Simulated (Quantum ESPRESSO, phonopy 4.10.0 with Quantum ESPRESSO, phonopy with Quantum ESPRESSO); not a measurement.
# WS2, 2 layers: zone-centre modes from displaced atoms

Is this structure of WS2, 2 layers stable at the zone centre?

Main program and level: Quantum ESPRESSO 7.5; DFT PBEsol+D3(BJ), plane waves, GBRV ultrasoft pseudopotentials (first level).

## (1) The structure

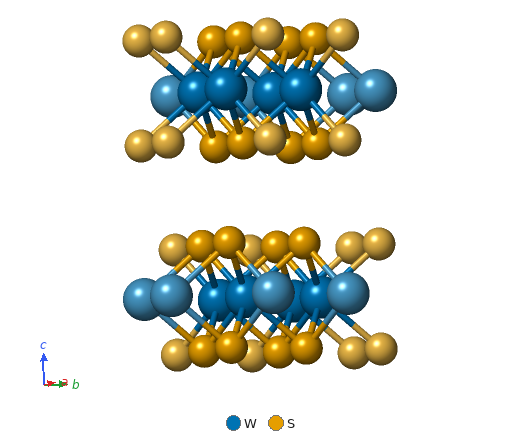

The starting structure, seen slightly off an axis (tungsten blue, sulfur orange). 2×2×1 cells are drawn. Some periodic images of atoms are drawn too.

The cell holds 6 atoms: 2 W and 4 S. Cell: a = 3.155 Å, b = 3.155 Å, c = 24.300 Å, α = 90.0°, β = 90.0°, γ = 120.0°. Vacuum lies along c.

Structure file:

```
CELL_PARAMETERS angstrom
1.57750 -2.73231 0.00000
1.57750 2.73231 0.00000
0.00000 0.00000 24.30000
ATOMIC_POSITIONS crystal
W 0.33333 0.66667 0.37325
W 0.66667 0.33333 0.62675
S 0.66667 0.33333 0.43786
S 0.66667 0.33333 0.30864
S 0.33333 0.66667 0.69136
S 0.33333 0.66667 0.56214
```

## (2) Relaxing the cell, Quantum ESPRESSO PBEsol+D3(BJ)

A level has its own equilibrium cell, which is sought here; levels that aren't relaxed below take the first one's cell. Plane waves with GBRV ultrasoft potentials: the basis doesn't move with the atoms and converges with the cutoff.

relax.py reads:

```python
import os
import numpy as np
from ase.io import read, write
from ase.calculators.espresso import Espresso, EspressoProfile
from ase.constraints import FixSymmetry
from ase.optimize import BFGS
from ase.filters import FrechetCellFilter

def calculator(label):
    return Espresso(profile=EspressoProfile(command='mpirun -n 4 pw.x -nk 4', pseudo_dir=os.path.abspath('pseudo')), directory=label,
                    pseudopotentials={'W': 'W.upf', 'S': 'S.upf'}, kpts=(9, 9, 1),
                    input_data=dict(ecutwfc=54.0, ecutrho=324.0, occupations='smearing', smearing='gaussian', degauss=0.002, conv_thr=1e-10,
                                    mixing_beta=0.7, electron_maxstep=200, tprnfor=True, tstress=True, disk_io='none', vdw_corr='dft-d3', dftd3_version=4))

atoms = read('POSCAR')
atoms.set_constraint(FixSymmetry(atoms, symprec=1e-3))
atoms.calc = calculator('relax')
opt = BFGS(FrechetCellFilter(atoms, mask=[1, 1, 0, 0, 0, 1]), trajectory='relax.traj')
if not opt.run(fmax=0.002, steps=80):
    raise RuntimeError('relaxation not converged')
print('cell', atoms.cell.cellpar().round(4), 'volume per atom', round(atoms.get_volume() / len(atoms), 4))
```

POSCAR reads:

```
W  S 
 1.0000000000000000
     1.5774999999999999   -2.7323101489399035    0.0000000000000000
     1.5774999999999999    2.7323101489399035    0.0000000000000000
     0.0000000000000000    0.0000000000000000   24.3000000000000007
 W   S  
   2   4
Direct
  0.3333333333333333  0.6666666666666666  0.3732510288065844
  0.6666666666666666  0.3333333333333334  0.6267489711934157
  0.6666666666666666  0.3333333333333334  0.4378600823045268
  0.6666666666666666  0.3333333333333334  0.3086419753086420
  0.3333333333333333  0.6666666666666666  0.6913580246913581
  0.3333333333333333  0.6666666666666666  0.5621399176954732
```

The run is started by

```console
$ python relax.py
```

Log:

```text
[banners, grids, parts of the stress and lines that vanish by symmetry left out]
[clock times left out]
Step          Energy          fmax
BFGS:    0    -5641.778850        0.409636
BFGS:    1    -5641.784168        0.355154
BFGS:    2    -5641.797189        0.227599
BFGS:    3    -5641.799466        0.221042
[...]
BFGS:   12    -5641.820131        0.020394
BFGS:   13    -5641.820195        0.000891
cell [  3.1228   3.1228  24.3     90.      90.     120.    ] volume per atom 34.203
```

It took 13 min on 4 MPI ranks of Arm Neoverse V1, shared host.

Step by step:

| step | energy less that of the first step (eV) | largest force (eV/Å) | volume (Å³) |
| --- | --- | --- | --- |
| 1 | 0.0000 | 0.1683 | 209.48 |
| 2 | -0.0053 | 0.1106 | 209.07 |
| 3 | -0.0183 | 0.2276 | 206.95 |
| 4 | -0.0206 | 0.2210 | 206.50 |
| 5 | -0.0274 | 0.0785 | 204.66 |
| 6 | -0.0277 | 0.0407 | 204.65 |
| 7 | -0.0280 | 0.0646 | 204.72 |
| 8 | -0.0286 | 0.0986 | 204.81 |
| 9 | -0.0300 | 0.1522 | 204.99 |
| 10 | -0.0327 | 0.2038 | 205.22 |
| 11 | -0.0367 | 0.2100 | 205.45 |
| 12 | -0.0399 | 0.1283 | 205.49 |
| 13 | -0.0413 | 0.0204 | 205.33 |
| 14 | -0.0413 | 0.0009 | 205.22 |

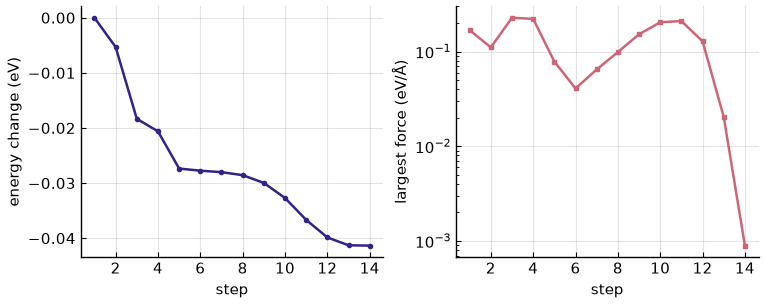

Energy and largest force along the relaxation.

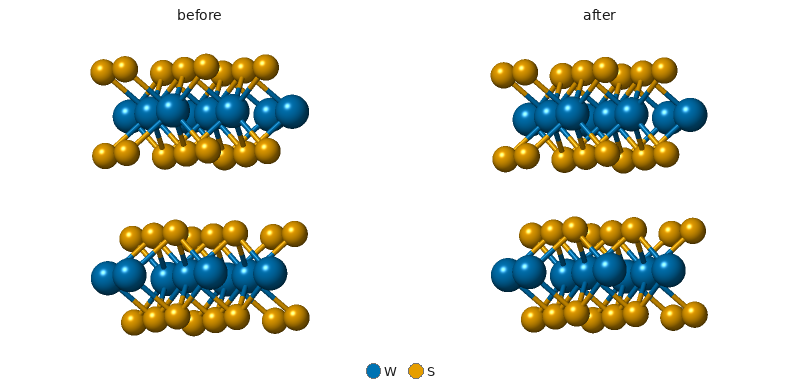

The structure before and after the relaxation, drawn at the same scale.

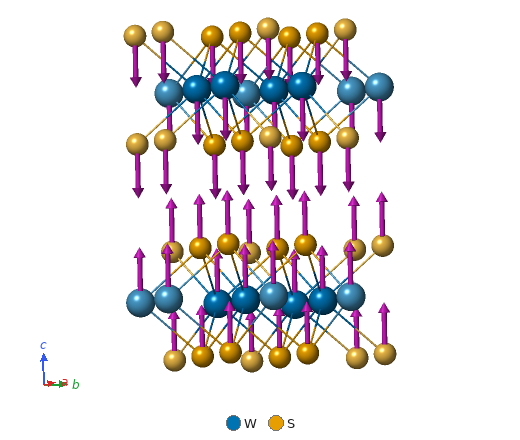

Displacements in the relaxation, exaggerated, measured against the changing cell; the longest in the cell stands for 0.12 Å. 2×2×1 cells are drawn. Some periodic images of atoms are drawn too.

| cell as run | before | after | change |
| --- | --- | --- | --- |
| a (Å) | 3.155 | 3.123 | -1.0 % |
| b (Å) | 3.155 | 3.123 | -1.0 % |

The atoms that moved most (Å, along periodic axes as changes of fractional coordinates times the final cell, across vacuum about the mean position):

| atom | dx | dy | dz | length |
| --- | --- | --- | --- | --- |
| S6 | 0.000 | 0.000 | -0.119 | 0.119 |
| S3 | 0.000 | 0.000 | 0.119 | 0.119 |
| W1 | 0.000 | 0.000 | 0.116 | 0.116 |
| W2 | 0.000 | 0.000 | -0.116 | 0.116 |
| S4 | 0.000 | 0.000 | 0.113 | 0.113 |
| S5 | 0.000 | 0.000 | -0.113 | 0.113 |

The relaxed structure:

```
W S
1.0
     1.56138   -2.70439    0.00000
     1.56138    2.70439    0.00000
     0.00000    0.00000   24.30000
W S
2 4
Cartesian
  1.5614 0.9015 9.1864
  1.5614 -0.9015 15.1136
  1.5614 -0.9015 10.7592
  1.5614 -0.9015 7.6129
  1.5614 0.9015 16.6871
  1.5614 0.9015 13.5408
```

Numbers from this step:

```yaml
area_per_atom: 1.408 Å²
```

The cutoff is raised for this step, since the stress converges more slowly than the forces and a low one would shrink the cell.

## (3) Forces on displaced atoms, Quantum ESPRESSO PBEsol+D3(BJ) (own cell)

At the zone centre all cells move alike, so single atoms of the unit cell are moved, by 0.02 Å along the few directions that symmetry leaves unlike.

forces.py reads:

```python
import os
import numpy as np
from ase.io import read, write
from ase.calculators.espresso import Espresso, EspressoProfile
from glob import glob

def calculator(label):
    return Espresso(profile=EspressoProfile(command='mpirun -n 4 pw.x -nk 4', pseudo_dir=os.path.abspath('pseudo')), directory=label,
                    pseudopotentials={'W': 'W.upf', 'S': 'S.upf'}, kpts=(9, 9, 1),
                    input_data=dict(ecutwfc=40.0, ecutrho=240.0, occupations='smearing', smearing='gaussian', degauss=0.002, conv_thr=1e-10,
                                    mixing_beta=0.7, electron_maxstep=200, tprnfor=True, tstress=False, disk_io='none', vdw_corr='dft-d3', dftd3_version=4))

forces = []
for name in sorted(glob('POSCAR-*')):
    atoms = read(name, format='vasp')
    atoms.calc = calculator(name.replace('POSCAR', 'disp'))
    forces.append(atoms.get_forces())
    print(name, 'energy', round(atoms.get_potential_energy(), 6), 'eV  largest force', round(float(abs(forces[-1]).max()), 5), 'eV/A', flush=True)
np.save('forces.npy', np.array(forces))
```

POSCAR reads:

```
W  S 
 1.0000000000000000
     1.5613829251524851   -2.7043945564346186    0.0000000000000000
     1.5613829251524856    2.7043945564346186    0.0000000000000000
     0.0000000000000000    0.0000000000000000   24.2999999999999972
 W   S  
   2   4
Direct
  0.3333333333333333  0.6666666666666666  0.3780412000000000
  0.6666666666666665  0.3333333333333333  0.6219588000000001
  0.6666666666666665  0.3333333333333333  0.4427653000000000
  0.6666666666666665  0.3333333333333333  0.3132878000000000
  0.3333333333333333  0.6666666666666666  0.6867122000000001
  0.3333333333333333  0.6666666666666666  0.5572347000000000
```

displace.py reads:

```python
import phonopy
from phonopy.interface.calculator import read_crystal_structure, write_supercells_with_displacements

cell, info = read_crystal_structure('POSCAR', interface_mode='vasp')
ph = phonopy.Phonopy(cell, supercell_matrix=[1, 1, 1], primitive_matrix='P')
ph.generate_displacements(distance=0.02, is_diagonal=False)
write_supercells_with_displacements('vasp', ph.supercell, ph.supercells_with_displacements)
ph.save('phonopy_disp.yaml')
print(len(ph.supercells_with_displacements), 'displaced supercells of', len(ph.supercell), 'atoms')
```

The run is started by

```console
$ python displace.py
$ python forces.py
```

Log:

```text
[banners, grids, parts of the stress and lines that vanish by symmetry left out]
POSCAR-001 energy -5641.663228 eV  largest force 0.39184 eV/A
POSCAR-002 energy -5641.660895 eV  largest force 0.68431 eV/A
[...]
POSCAR-008 energy -5641.66382 eV  largest force 0.39139 eV/A
POSCAR-009 energy -5641.664075 eV  largest force 0.36767 eV/A
```

Wall time 7.5 min (4 MPI ranks); 30 min of CPU time.

The largest force components lie between 0.19 and 0.68 eV/Å. The forces are taken at 40 Ry, well under the cutoff of the relaxation, so they carry a larger basis error.

## (4) Force constants by phonopy, Quantum ESPRESSO PBEsol+D3(BJ) (own cell)

Forces over shifts give the constants, symmetry fills in the rest, and the drift of the forces is removed so that the acoustic modes vanish at Γ.

phonons.py reads:

```python
import numpy as np
import phonopy

ph = phonopy.load('phonopy_disp.yaml', produce_fc=False, is_nac=False)
f = np.load('forces.npy')
ph.forces = f - f.mean(axis=1, keepdims=True)
ph.produce_force_constants()
ph.symmetrize_force_constants()
ph.run_qpoints([[0, 0, 0]])
print('THz', np.round(ph.qpoints.frequencies[0], 3))
ph.set_irreps([0, 0, 0], degeneracy_tolerance=0.05)
ph.show_irreps()
```

The run is started by

```console
$ python phonons.py
```

Log:

```text
THz [-0.    -0.     0.     0.741  0.741  1.249  8.932  8.932  8.997  8.997
 10.762 10.762 10.762 10.762 12.563 12.692 13.246 13.335]

-------------------------------
  Irreducible representations
-------------------------------
q-point: [0. 0. 0.]
Point group: -3m
Point group at q-point: -3m

Original rotation matrices:

     1         2         3         4         5         6
 --------  --------  --------  --------  --------  --------
  1  0  0  -1  0  0   0 -1  0   0  1  0  -1  1  0   1 -1  0
  0  1  0   0 -1  0   1 -1  0  -1  1  0  -1  0  0   1  0  0
  0  0  1   0  0 -1   0  0  1   0  0 -1   0  0  1   0  0 -1

     7         8         9        10        11        12
 --------  --------  --------  --------  --------  --------
  0  1  0   0 -1  0   1 -1  0  -1  1  0  -1  0  0   1  0  0
  1  0  0  -1  0  0   0 -1  0   0  1  0  -1  1  0   1 -1  0
  0  0 -1   0  0  1   0  0 -1   0  0  1   0  0 -1   0  0  1

Transformation matrix:

 1.000  0.000  0.000
-0.000  1.000  0.000
 0.000  0.000  1.000

Rotation matrices after transformation matrix:

     E         i        C3        S6        C3        S6
 --------  --------  --------  --------  --------  --------
  1  0  0  -1  0  0   0 -1  0   0  1  0  -1  1  0   1 -1  0
  0  1  0   0 -1  0   1 -1  0  -1  1  0  -1  0  0   1  0  0
  0  0  1   0  0 -1   0  0  1   0  0 -1   0  0  1   0  0 -1

    C2'       sgd       C2'       sgd       C2'       sgd
 --------  --------  --------  --------  --------  --------
  0  1  0   0 -1  0   1 -1  0  -1  1  0  -1  0  0   1  0  0
  1  0  0  -1  0  0   0 -1  0   0  1  0  -1  1  0   1 -1  0
  0  0 -1   0  0  1   0  0 -1   0  0  1   0  0 -1   0  0  1

Character table:

  1 (  -0.000): Not found. Try adjusting tolerance value in IRREPS.
    ( 3,   0.0) ( 3, 180.0) ( 0,   0.0) ( 0,   0.0) ( 0,   0.0) ( 0,   0.0)
    ( 1, 180.0) ( 1,   0.0) ( 1, 180.0) ( 1,   0.0) ( 1, 180.0) ( 1,   0.0)

  4 (   0.741): Eg
    ( 2,   0.0) ( 2,   0.0) ( 1, 180.0) ( 1, 180.0) ( 1, 180.0) ( 1, 180.0)
    ( 0,   0.0) ( 0,   0.0) ( 0,   0.0) ( 0,   0.0) ( 0,   0.0) ( 0,   0.0)

  6 (   1.249): A1g
    ( 1,   0.0) ( 1,   0.0) ( 1,   0.0) ( 1,   0.0) ( 1,   0.0) ( 1,   0.0)
    ( 1,   0.0) ( 1,   0.0) ( 1,   0.0) ( 1,   0.0) ( 1,   0.0) ( 1,   0.0)

  7 (   8.932): Eu
    ( 2,   0.0) ( 2, 180.0) ( 1, 180.0) ( 1,   0.0) ( 1, 180.0) ( 1,   0.0)
    ( 0,   0.0) ( 0,   0.0) ( 0,   0.0) ( 0,   0.0) ( 0,   0.0) ( 0,   0.0)

  9 (   8.997): Eg
    ( 2,   0.0) ( 2,   0.0) ( 1, 180.0) ( 1, 180.0) ( 1, 180.0) ( 1, 180.0)
    ( 0,   0.0) ( 0,   0.0) ( 0,   0.0) ( 0,   0.0) ( 0,   0.0) ( 0,   0.0)

 11 (  10.762): Not found. Try adjusting tolerance value in IRREPS.
    ( 4,   0.0) ( 0,   0.0) ( 2, 180.0) ( 0,   0.0) ( 2, 180.0) ( 0,   0.0)
    ( 0,   0.0) ( 0,   0.0) ( 0,   0.0) ( 0,   0.0) ( 0,   0.0) ( 0,   0.0)

 15 (  12.563): A2u
    ( 1,   0.0) ( 1, 180.0) ( 1,   0.0) ( 1, 180.0) ( 1,   0.0) ( 1, 180.0)
    ( 1, 180.0) ( 1,   0.0) ( 1, 180.0) ( 1,   0.0) ( 1, 180.0) ( 1,   0.0)

 16 (  12.692): A1g
    ( 1,   0.0) ( 1,   0.0) ( 1,   0.0) ( 1,   0.0) ( 1,   0.0) ( 1,   0.0)
    ( 1,   0.0) ( 1,   0.0) ( 1,   0.0) ( 1,   0.0) ( 1,   0.0) ( 1,   0.0)

 17 (  13.246): A2u
    ( 1,   0.0) ( 1, 180.0) ( 1,   0.0) ( 1, 180.0) ( 1,   0.0) ( 1, 180.0)
    ( 1, 180.0) ( 1,   0.0) ( 1, 180.0) ( 1,   0.0) ( 1, 180.0) ( 1,   0.0)

 18 (  13.335): A1g
    ( 1,   0.0) ( 1,   0.0) ( 1,   0.0) ( 1,   0.0) ( 1,   0.0) ( 1,   0.0)
    ( 1,   0.0) ( 1,   0.0) ( 1,   0.0) ( 1,   0.0) ( 1,   0.0) ( 1,   0.0)
```

Worked out from the results:

```
highest optical zone-centre mode (no LO-TO term) : 444.8 cm⁻¹
lowest optical zone-centre mode                  : 24.73 cm⁻¹
```

No LO-TO term; unit eigenvectors of the mass-weighted matrix. Modes at Γ, with each element's share of the kinetic energy:

| mode | frequency (cm⁻¹) | W % | S % |
| --- | --- | --- | --- |
| 1 | 0.0 | 74 | 26 |
| 2 | 0.0 | 74 | 26 |
| 3 | 0.0 | 74 | 26 |
| 4 | 24.7 | 74 | 26 |
| 5 | 24.7 | 74 | 26 |
| 6 | 41.7 | 75 | 25 |
| 7 | 297.9 | 0 | 100 |
| 8 | 297.9 | 0 | 100 |
| 9 | 300.1 | 0 | 100 |
| 10 | 300.1 | 0 | 100 |
| 11 | 359.0 | 26 | 74 |
| 12 | 359.0 | 26 | 74 |
| 13 | 359.0 | 26 | 74 |
| 14 | 359.0 | 26 | 74 |
| 15 | 419.1 | 0 | 100 |
| 16 | 423.4 | 0 | 100 |
| 17 | 441.8 | 26 | 74 |
| 18 | 444.8 | 25 | 75 |

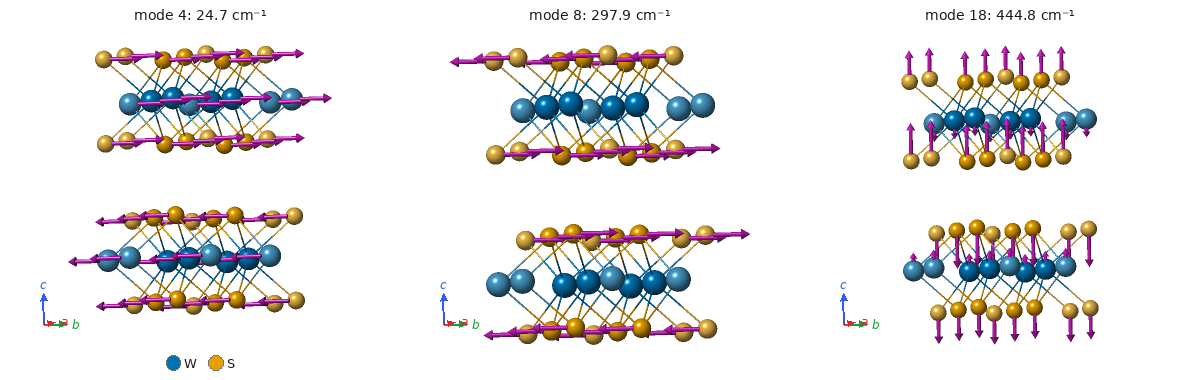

Displacement patterns of modes 4, 8 and 18 at Γ; arrows are exaggerated. 2×2×1 cells are drawn. Some periodic images of atoms are drawn too.

The lowest optical mode at Γ lies at 25 cm⁻¹. The 3 lowest optical modes, in which whole layers slide or breathe, lie at 25 and 42 cm⁻¹.

## (5) The level's own cell, Quantum ESPRESSO PBEsol+D2

A level has its own equilibrium cell, which is sought here; levels that aren't relaxed below take the first one's cell. Plane waves with GBRV ultrasoft potentials: the basis doesn't move with the atoms and converges with the cutoff.

The potential files stay those of the level before.

This step: DFT PBEsol+D2, plane waves, GBRV ultrasoft pseudopotentials (Quantum ESPRESSO 7.5).

relax.py, as its differences from that of step 2:

```diff
@@ -12,3 +12,3 @@
                     input_data=dict(ecutwfc=54.0, ecutrho=324.0, occupations='smearing', smearing='gaussian', degauss=0.002, conv_thr=1e-10,
-                                    mixing_beta=0.7, electron_maxstep=200, tprnfor=True, tstress=True, disk_io='none', vdw_corr='dft-d3', dftd3_version=4))
+                                    mixing_beta=0.7, electron_maxstep=200, tprnfor=True, tstress=True, disk_io='none', vdw_corr='grimme-d2'))
```

POSCAR is that of step 3.

The run is started by

```console
$ python relax.py
```

Log:

```text
[banners, grids, parts of the stress and lines that vanish by symmetry left out]
[clock times left out]
Step          Energy          fmax
BFGS:    0    -5642.039779        0.136010
BFGS:    1    -5642.040483        0.128336
BFGS:    2    -5642.043484        0.114914
BFGS:    3    -5642.044470        0.093923
[...]
BFGS:   13    -5642.045525        0.010984
BFGS:   14    -5642.045535        0.001649
cell [  3.1395   3.1395  24.3     90.      90.     120.    ] volume per atom 34.5696
```

Run time: 14 min. Hardware: 4 MPI ranks.

Relaxation path:

| step | energy less that of the first step (eV) | largest force (eV/Å) | volume (Å³) |
| --- | --- | --- | --- |
| 1 | 0.0000 | 0.0628 | 205.22 |
| 2 | -0.0007 | 0.0385 | 205.35 |
| 3 | -0.0037 | 0.1149 | 206.39 |
| 4 | -0.0047 | 0.0939 | 206.94 |
| 5 | -0.0052 | 0.0363 | 207.36 |
| 6 | -0.0053 | 0.0176 | 207.38 |
| 7 | -0.0053 | 0.0165 | 207.37 |
| 8 | -0.0053 | 0.0206 | 207.36 |
| 9 | -0.0053 | 0.0193 | 207.37 |
| 10 | -0.0054 | 0.0278 | 207.39 |
| 11 | -0.0055 | 0.0391 | 207.42 |
| 12 | -0.0056 | 0.0409 | 207.46 |
| 13 | -0.0057 | 0.0261 | 207.47 |
| 14 | -0.0057 | 0.0110 | 207.44 |
| 15 | -0.0058 | 0.0016 | 207.42 |

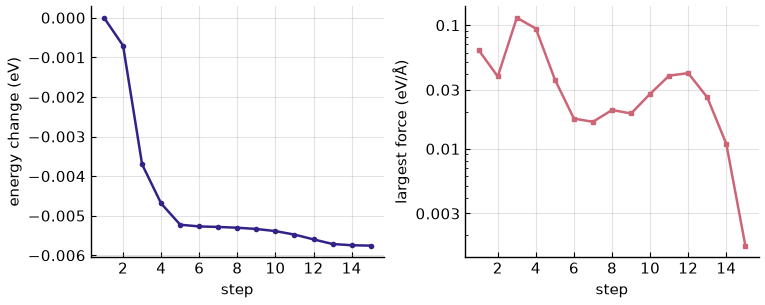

Energy and largest force along the relaxation.

| cell as run | before | after | change |
| --- | --- | --- | --- |
| a (Å) | 3.123 | 3.139 | +0.5 % |
| b (Å) | 3.123 | 3.139 | +0.5 % |

The atoms that moved most (Å, along periodic axes as changes of fractional coordinates times the final cell, across vacuum about the mean position):

| atom | dx | dy | dz | length |
| --- | --- | --- | --- | --- |
| S5 | 0.000 | 0.000 | -0.028 | 0.028 |
| S4 | 0.000 | 0.000 | 0.028 | 0.028 |
| W2 | 0.000 | 0.000 | -0.021 | 0.021 |
| W1 | 0.000 | 0.000 | 0.021 | 0.021 |
| S3 | 0.000 | 0.000 | 0.011 | 0.011 |
| S6 | 0.000 | 0.000 | -0.011 | 0.011 |

Final coordinates:

```xyz
6
Lattice="1.5697 -2.7189 0.0000 1.5697 2.7189 0.0000 0.0000 0.0000 24.3000" Properties=species:S:1:pos:R:3
W     1.5697    0.9063    9.2073
W     1.5697   -0.9063   15.0927
S     1.5697   -0.9063   10.7697
S     1.5697   -0.9063    7.6407
S     1.5697    0.9063   16.6593
S     1.5697    0.9063   13.5303
```

Worked out from the results:

* area per atom: 1.423 Å²

The cutoff is raised for this step, since the stress converges more slowly than the forces and a low one would shrink the cell.

## (6) Forces on displaced atoms, Quantum ESPRESSO PBEsol+D2 (own cell)

forces.py, as its differences from that of step 3:

```diff
@@ -10,3 +10,3 @@
                     input_data=dict(ecutwfc=40.0, ecutrho=240.0, occupations='smearing', smearing='gaussian', degauss=0.002, conv_thr=1e-10,
-                                    mixing_beta=0.7, electron_maxstep=200, tprnfor=True, tstress=False, disk_io='none', vdw_corr='dft-d3', dftd3_version=4))
+                                    mixing_beta=0.7, electron_maxstep=200, tprnfor=True, tstress=False, disk_io='none', vdw_corr='grimme-d2'))
```

POSCAR reads:

```
W  S 
 1.0000000000000000
     1.5697288974281336   -2.7188502044546028    0.0000000000000000
     1.5697288974281343    2.7188502044546032    0.0000000000000000
     0.0000000000000000    0.0000000000000000   24.2999999999999972
 W   S  
   2   4
Direct
  0.3333333333333331  0.6666666666666665  0.3788997000000000
  0.6666666666666665  0.3333333333333333  0.6211003000000000
  0.6666666666666665  0.3333333333333333  0.4431978000000000
  0.6666666666666665  0.3333333333333333  0.3144336000000000
  0.3333333333333331  0.6666666666666665  0.6855664000000001
  0.3333333333333331  0.6666666666666665  0.5568022000000000
```

displace.py is that of step 3.

The run is started by

```console
$ python displace.py
$ python forces.py
```

Log:

```text
[banners, grids, parts of the stress and lines that vanish by symmetry left out]
POSCAR-001 energy -5641.888076 eV  largest force 0.38813 eV/A
POSCAR-002 energy -5641.885743 eV  largest force 0.67887 eV/A
[...]
POSCAR-008 energy -5641.888681 eV  largest force 0.38692 eV/A
POSCAR-009 energy -5641.888895 eV  largest force 0.36503 eV/A
```

Run time: 8 min. Hardware: 4 MPI ranks.

The largest force components lie between 0.19 and 0.68 eV/Å. The forces are taken at 40 Ry, well under the cutoff of the relaxation, so they carry a larger basis error.

(Part 1 of 2 ends here.)

[Host names and launcher messages were left out of these logs when they were recorded.]

[Logs are printed without paths, hosts, clocks, repeated set-up lines and the standing remarks that a program may print on its own settings, such as how far it seeks lower states.]

[Hosts, paths, dates, database ids (printed as entryN), source tags and the programs' standing remarks are cut or masked in the printed files.]
